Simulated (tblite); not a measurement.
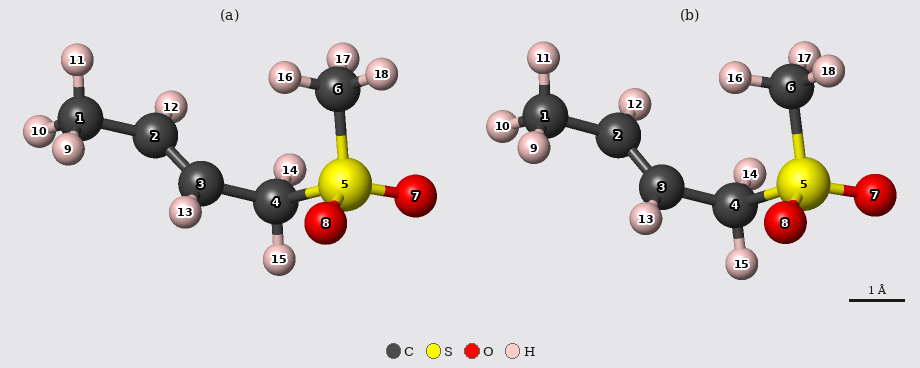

The structure of C5H10O2S before (left) and after (right) a relaxation, at one scale.

A ball-and-stick model, seen from a free direction.

The calculation used GFN2-xTB geometry optimisation, gas phase in tblite. 

Question: Summarise the run.

Answer: The atom that moves furthest after the best rigid fit is H16 (0.27 Å). Largest moves by element: H 0.27 Å, C 0.13 Å, O 0.06 Å, S 0.03 Å. Near-neighbour distances that change, for instance: C4–S5 1.788 → 1.834 Å, S5–C6 1.778 → 1.816 Å, C3–C4 1.497 → 1.478 Å, S5–O8 1.454 → 1.436 Å. Bond angles that change, for instance: C3–C4–S5 111.7° → 108.4°, H14–C4–H15 107.8° → 110.4°, O7–S5–O8 120.3° → 117.8°. After 80 geometry steps the energy has fallen by 0.088 eV.

Cost: the GFN2-xTB geometry optimisation behind this (18 atoms in its input) took 0.51 s on one thread of Intel Xeon Platinum 8488C, with a peak memory of 0.18 GiB. The host was shared with other jobs.
